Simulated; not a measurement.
# Run report: GaN, single-point calculation

System: GaN (Fm-3m, 2 atoms in the cell).
Method: DFT PBE0, scalar-relativistic, plane waves, PAW, no spin polarisation.

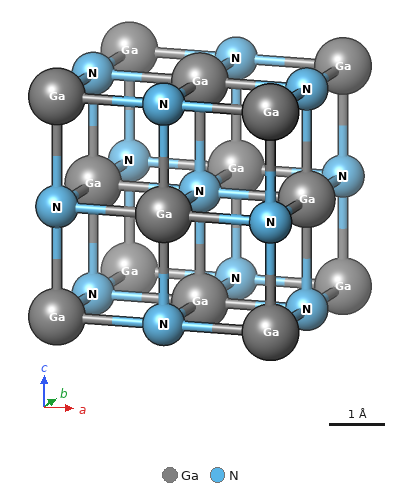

**Figure 1.** The structure (ball-and-stick view of the cell 4 times as large as that of the calculation, set on its symmetry axes, seen slightly off an axis). An atom can appear more than once, as a periodic image. Near neighbours in the periodic cell (some may lie outside the picture): Ga has 6 N at 2.09 Å; N has 6 Ga at 2.09 Å.

Input
```yaml
crystal:
  lattice:
    - [0.0, 2.0871746378, 2.0871746378]
    - [2.0871746378, 0.0, 2.0871746378]
    - [2.0871746378, 2.0871746378, 0.0]
  atoms:
    - { symbol: Ga, position: [0.0, 0.0, 0.0] }
    - { symbol: "N", position: [0.5, 0.5, 0.5] }
basis:
  ecutwfc: 420
kpoints:
  mp_grid: { grid: [8, 8, 8] }
hamiltonian:
  xc: pbe0
scf:
  occupations: { method: gaussian, width: 0.05 }
output:
  forces: true
  stress: true
  eigenvalues: true
```

Hardware: 4 threads of Arm Neoverse N1, 24 GiB of memory available, shared host.

Command:
```bash
dft run input.yaml --threads 4 --pin off --max-ram 12288MiB --backend cpu --events-out ev --progress --plain --runs-dir out
```

What the program printed
```
Warning: output.stress: scf.convergence.dr2_threshold = 1e-7 eV (the SCF's general default) is looser than the 2e-10 eV advised for a printed stress (1e-10 eV for each atom of the cell: 2). What an SCF threshold leaves in a stress goes as its square root, and in the free energy as the threshold itself, and one threshold admits the most on a small cell: of the crystals measured, under no hybrid functional and no lock of the moments, on runs that ended without the residual-converged pass, on stresses that held no estimate of that error, the worst erred by over 100 MPa in a component at 1e-7 eV an atom and by under 5 at 1e-10. Set scf.convergence.dr2_threshold to 2e-10 eV or tighter. The threshold is an SCF's pass mark: one that does not reach it within its budget of iterations ends unconverged, or closes short of it on a stop that the run arms, and scf.convergence.dr2_threshold's page says what that costs each kind of run
Warning: output.stress: scf.exx.energy_threshold = 1e-6 eV is looser than the 2e-8 eV advised for a stress under a hybrid functional (1e-8 eV for each atom of the cell: 2). Every SCF of the exchange loop can meet its threshold on dr2 while the loop round them stops early: no threshold on dr2 bounds what that leaves in the stress. Set scf.exx.energy_threshold to 2e-8 eV or tighter. The threshold is the loop's pass mark: a loop that does not reach it within its budget of cycles ends unconverged, and scf.exx.energy_threshold's page has the law
Engine: dft, aarch64-unknown-linux-gnu
Pseudopotentials: kind: paw
Pseudopotential: Ga, paw, valence charge 13, recommended cutoff 420 eV (normal), Ga.paw
Pseudopotential: N, paw, valence charge 5, recommended cutoff 420 eV (normal), N.paw
Functional definition: PBE0
  parameter a = 0.25
  parameter kappa = 0.804
  parameter beta = 0.06672455060314922
  exchange = (1 - a)*pbe_x(kappa = kappa, mu = beta*pi^2/3) + a*exact_x
  correlation = pbe_c(beta = beta)
Crystal: 2 atoms, lattice volume = 18.185 Å³
Basis set: ecut = 420 eV, 339 PW (Γ), exchange–correlation on 40×40×40 points (8 copies of the dense FFT grid, shifted against one another)
Bands: 13, of which v1, the nominal top of the filled ones, is band 9 counted from 1 (8 counted from 0)
Symmetry: 48 space group operations
Space group: Fm-3m (ITA 225), of the structure as read, at distance tolerance 2.6e-5 Å
k-points: 29 of 512
Non-local potential: Ga, projectors of the file, l = 0: 2, l = 1: 2, l = 2: 3, l = 3: 1
Non-local potential: N, projectors of the file, l = 0: 2, l = 1: 2, l = 2: 1
PAW form: soft (Blöchl's): semilocal exchange-correlation on the pseudo side does not see the compensation charge
PAW frozen core: Ga, regenerated for the run's functional, and the local potential with it (the file was generated under x = pbe(κ = 0.804, μ = 0.2195149727645171), c = pbe(β = 0.06672455060314922))
PAW frozen core: N, regenerated for the run's functional, and the local potential with it (the file was generated under x = pbe(κ = 0.804, μ = 0.2195149727645171), c = pbe(β = 0.06672455060314922))
PAW one-centre angular grid: Ga, 590 points (default); XC on 64 Gauss nodes
PAW one-centre angular grid: N, 110 points (default); XC on 64 Gauss nodes
Initial density: superposition of atomic densities (neutral atoms: chi_scale 0, normalization atom), corrected by the library's trained network
Initial wavefunctions: pseudopotential atomic-orbital guess
Functional: x = pbe(κ = 0.804, μ = 0.2195149727645171), c = pbe(β = 0.06672455060314922), warm-up for x = 0.75 pbe(κ = 0.804, μ = 0.2195149727645171) + 0.25 exact, c = pbe(β = 0.06672455060314922)
SCF iter   1: F=—  HF=-4166.904972 eV  |F-HF|=—  |Δ(HF+E_count)|=         —  Δρ=2.62e-3  dr2=5.44e-4  ethr=1.77e-3  ⟨swp⟩=5.6  Hψ=1600  notcnv=0
preconditioner: auto → none  [insulator: Δε(μ)=0.851 eV  Ē_g=19.706 eV  σ=0.050 eV  W_gap=1.00  n_scr=8 (ndim 8)  ℏωp=36.9 eV  f_vac=0.000  D(μ)=0.00/eV (n_scr^D=0)]
SCF iter   2: F=—  HF=-4166.905132 eV  |F-HF|=—  |Δ(HF+E_count)|=   1.60e-4  Δρ=1.20e-3  dr2=1.14e-4  ethr=3.02e-6  ⟨swp⟩=3.5  Hψ=806  notcnv=0
iter 3 solved again at ethr=2.38e-8 eV; its pass at ethr=6.31e-7 eV (dr2=4.28e-6 eV) is discarded
SCF iter   3: F=-4166.905170 eV  HF=-4166.905184 eV  |F-HF|=1.43e-5  |Δ(HF+E_count)|=   5.18e-5  Δρ=2.76e-4  dr2=5.92e-6  ethr=2.38e-8  ⟨swp⟩=4.0  Hψ=1654  notcnv=0  defer=1
eigensolver tolerance schedule calibrated: the retry pair's looser diagonalisation under-reported the residual by θ = 0.28 (0.19/decade); ethr = c·dr2/N_el runs at the constant in force after the calibration composes with the one it found (an armed cap, an earlier calibration), c = 2.6e-2
SCF 1 stopped early in 3 iterations: F = -4166.905170 eV  dr2 = 5.92e-6
  greatest PAW one-centre occupation: 0.997 electrons in one spin orbital (limit 2), on the Ga atom at site 0 (counted from 0), in its partial waves of l = 2
Initial density: handed on by an earlier stage of this run
Initial wavefunctions: those handed on with the density
Functional: x = 0.75 pbe(κ = 0.804, μ = 0.2195149727645171) + 0.25 exact, c = pbe(β = 0.06672455060314922)
Frozen-core exchange: fock
SCF iter   1: F=—  HF=-4167.542987 eV  |F-HF|=—  |Δ(HF+E_count)|=         —  Δρ=1.91e-2  dr2=2.35e-2  ethr=3.29e-7  ⟨swp⟩=5.9  Hψ=1903  notcnv=0
preconditioner: auto → none  [insulator: Δε(μ)=2.768 eV  Ē_g=23.807 eV  σ=0.050 eV  W_gap=1.00  n_scr=8 (ndim 8)  ℏωp=36.9 eV  f_vac=0.000  D(μ)=0.00/eV (n_scr^D=0)]
SCF iter   2: F=—  HF=-4167.532145 eV  |F-HF|=—  |Δ(HF+E_count)|=   1.08e-2  Δρ=5.50e-3  dr2=3.77e-3  ethr=3.29e-7  ⟨swp⟩=4.6  Hψ=1290  notcnv=0
SCF iter   3: F=—  HF=-4167.543420 eV  |F-HF|=—  |Δ(HF+E_count)|=   1.13e-2  Δρ=5.23e-3  dr2=1.80e-3  ethr=3.29e-7  ⟨swp⟩=4.2  Hψ=1274  notcnv=0
SCF iter   4: F=—  HF=-4167.543139 eV  |F-HF|=—  |Δ(HF+E_count)|=   2.82e-4  Δρ=1.70e-3  dr2=1.92e-4  ethr=3.29e-7  ⟨swp⟩=4.0  Hψ=992  notcnv=0
SCF iter   5: F=—  HF=-4167.543354 eV  |F-HF|=—  |Δ(HF+E_count)|=   2.15e-4  Δρ=6.47e-4  dr2=4.74e-5  ethr=2.44e-7  ⟨swp⟩=3.1  Hψ=857  notcnv=0
SCF iter   6: F=-4167.543338 eV  HF=-4167.543340 eV  |F-HF|=2.20e-6  |Δ(HF+E_count)|=   1.37e-5  Δρ=1.21e-4  dr2=6.79e-6  ethr=6.34e-8  ⟨swp⟩=3.1  Hψ=933  notcnv=0
SCF 2 stopped early in 6 iterations: F = -4167.543338 eV  dr2 = 6.79e-6
hybrid outer 1: dexx = +1.282e-2 eV, tail = 3.52e-5 eV
Frozen-core exchange: fock
SCF iter   1: F=—  HF=-4167.543064 eV  |F-HF|=—  |Δ(HF+E_count)|=         —  Δρ=2.40e-5  dr2=1.91e-7  ethr=9.78e-7  ⟨swp⟩=3.5  Hψ=874  notcnv=0
preconditioner: auto → none  [insulator: Δε(μ)=2.868 eV  Ē_g=23.684 eV  σ=0.050 eV  W_gap=1.00  n_scr=8 (ndim 8)  ℏωp=36.9 eV  f_vac=0.000  D(μ)=0.00/eV (n_scr^D=0)]
SCF iter   2: F=—  HF=-4167.543065 eV  |F-HF|=—  |Δ(HF+E_count)|=   1.28e-6  Δρ=3.14e-5  dr2=1.42e-7  ethr=1.06e-10  ⟨swp⟩=4.9  Hψ=1437  notcnv=0
SCF iter   3: F=-4167.543065 eV  HF=-4167.543065 eV  |F-HF|=9.82e-10  |Δ(HF+E_count)|=   4.12e-8  Δρ=5.50e-6  dr2=5.18e-9  ethr=1.06e-10  ⟨swp⟩=3.7  Hψ=808  notcnv=0
SCF 3 converged in 3 iterations: F = -4167.543065 eV  dr2 = 5.18e-9
  Residual-converged pass: ⟨swp⟩=3.3  Hψ=814  notcnv=0  max |occ|·‖R‖ = 2.3e-6 eV (tolerance 2.4e-6 eV)  dr2=5.08e-9  dr2_onsite=6.98e-10  max |Δocc| = 0.0e0
```

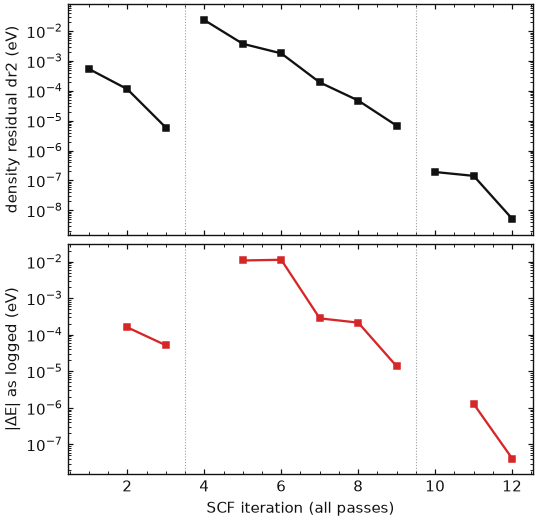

**Figure 2.** Convergence of the self-consistent field: density residual dr2 and size of the energy change against the SCF iteration. The run starts with a semilocal functional; after that each stretch between dotted lines is one SCF of the hybrid functional between two exact rebuilds of the exchange operator by the outer loop. Early passes are stopped at a loose threshold. The passes take 3, 6 and 3 iterations.

```
hybrid outer 2: dexx = +5.448e-7 eV, tail = 2.78e-8 eV, Δε = 3.53e-3 eV (about 1.20e-4 eV left of the loop's levels)
hybrid SCF converged: 2 outer / 9 inner (+3 warm-up), last move |dexx| = 5.45e-7 eV, tail = 2.78e-8 eV
Stability not checked: this state was not tested for a lower state beside it, because the functional holds exact exchange (a hybrid, or Hartree-Fock), whose exchange loop this test does not read (fock_operator; see scf.lower_state_search)
Free energy (F): -4167.543065 eV
Frozen-core exchange: fock
Harris-Foulkes:  -4167.543065 eV  (|F-HF|=9.82e-10)
Internal energy: -4167.543065 eV  (E = F + TS)
E sigma→0 (E₀):  -4167.543065 eV
Fermi energy:    14.094141 eV
--- Per-component energies (eV) ---
  E_band       = 9.217354
  E_kinetic    = 249.544758
  E_local      = -1638.146189  (includes V_loc(G=0)·N_el)
  E_nonlocal   = 478.397446
  E_hartree    = 777.023936
  E_xc         = -99.449274
  E_vxc        = -103.943688  (∫ρ·V_xc dr)
  E_exx        = -69.753678  (= α·E_x^exact, valence–valence)
  E_paw        = -2086.732947  (= ΣΔE_a)
  E_vpaw       = -391.176766  (= ΣTr[D̂ρ^β])
  E_aug_tail   = -0.000010  (compensation charges beyond the density's cutoff)
  E_ewald      = -1778.467027
  E_core_change = 0.039914  (= ΣΔE_core)
  E_smearing   = -0.000000  (= −TS)
  E_closure    = 0.000007  (closes the sum)
  Σ components = -4167.543065   (vs F -4167.543065, Δ=-9.09e-13)
--- Forces (eV/Å), atoms counted from 1 ---
  atom   1  Ga    -0.00000000     0.00000000     0.00000000
  atom   2  N      0.00000000    -0.00000000     0.00000000
  max |Σ_I F_I| component: 4.17e-30 eV/Å
--- Stress (GPa, compression-positive) ---
        6.361206       0.000000      -0.000000
        0.000000       6.361206      -0.000000
        0.000000      -0.000000       6.361206
  P = ⅓ Tr σ = 6.3612 GPa (63.612 kbar)
--- Band table (eV; the first three rows and the last of 29) ---
  k-point 0: bands = ["-6.6728", "-3.7016", "-3.7016", "-3.7016", "-3.6627", "-3.6627", "12.1223", "12.1223", "12.1223", "17.4083", "29.7577", "29.7577", "29.7577"]
  k-point 1: bands = ["-6.3380", "-3.7131", "-3.7099", "-3.7099", "-3.6596", "-3.6596", "10.3985", "12.1550", "12.1550", "18.7221", "26.8376", "28.9642", "28.9642"]
  k-point 2: bands = ["-5.3964", "-3.7943", "-3.7943", "-3.7341", "-3.5862", "-3.5862", "7.4445", "12.2599", "12.2599", "20.0290", "25.0938", "26.6865", "26.6865"]
  k-point 28: bands = ["-5.0640", "-3.7421", "-3.6915", "-3.6915", "-3.4092", "-0.2003", "6.6225", "6.6225", "7.7578", "20.4003", "25.4049", "25.7008", "25.7008"]
```

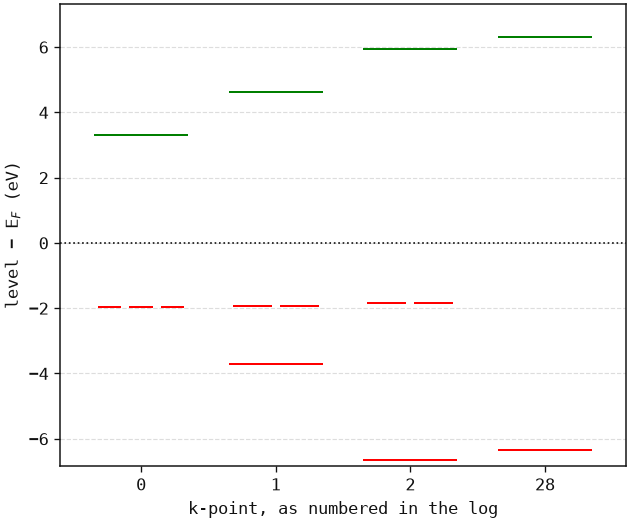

**Figure 3.** Kohn–Sham levels near the Fermi level (dotted) at the few k-points that the log prints; levels within 0.02 eV of each other stand side by side. Among these points the highest filled and lowest empty levels are 5.15 eV apart; the gap on the full mesh, 2.87 eV, has an edge at a point that isn't printed.

Key numbers

| quantity | value |
| --- | --- |
| outcome | converged |
| space group (tolerance 0.01 Å) | Fm-3m (225) |
| electrons treated | 18 |
| free energy | −4167.5431 eV |
| Fermi energy | 14.094 eV |
| gap on the k-point mesh | 2.87 eV |
| pressure | 6.36 GPa |
| largest force (length of the vector) | under 0.001 eV/Å |
| wall time | 16 s (CPU time 55 s) |
| peak memory | 1.2 GiB |

The program warns: the exchange loop's threshold is looser than advised for the stress; the SCF threshold is looser than advised for the printed stress. The cell is under a pressure of 6.4 GPa at this level, so it is not at its equilibrium volume.
